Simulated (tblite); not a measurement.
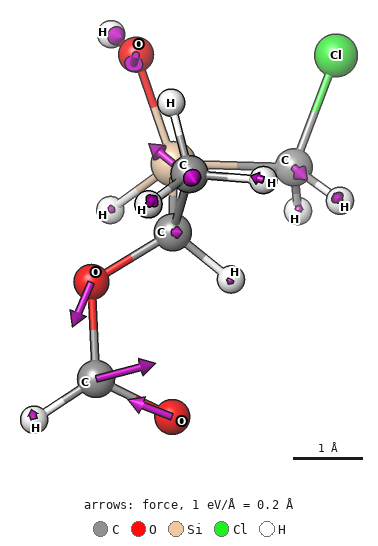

Starting geometry of C₄H₉ClO₃Si with the computed forces as purple arrows. The picture is a ball-and-stick view, seen from a free direction.

All numbers below come from GFN2-xTB geometry optimisation, gas phase in tblite 0.8.0. 

Question: Is this structure relaxed? If not, where do the atoms go?

Answer: It isn't relaxed: the largest force vector, on a C atom, is 4.61 eV/Å. The final displacements have little in common with the starting forces (cosine between the two patterns 0.19). An H atom moves most after the best rigid fit: 2.25 Å. By element the largest moves are H 2.25 Å, O 2.13 Å, Cl 1.72 Å, C 1.05 Å, Si 0.34 Å. Near-neighbour distances that change, for instance: O–Si 4.049 → 2.484 Å, C–O 1.420 → 1.295 Å, O–Si 1.696 → 1.635 Å, H–O 1.017 → 0.956 Å. Bond angles that change, for instance: C–Si–O 114.6° → 95.9°, Si–O–H 107.5° → 121.0°, O–C–H 120.6° → 110.7°. Among other motions, groups turn about C–O by about 140°, C–Si by about 100°, O–Si by about 40°. Over 291 geometry steps the energy falls by 133.9 kJ/mol.

The GFN2-xTB geometry optimisation behind this (18 atoms in its input) needed 3.9 s of wall time on one thread of Intel Xeon at 2.7 GHz, with a peak memory of 0.18 GiB. The host was shared with other jobs, which can slow a run.
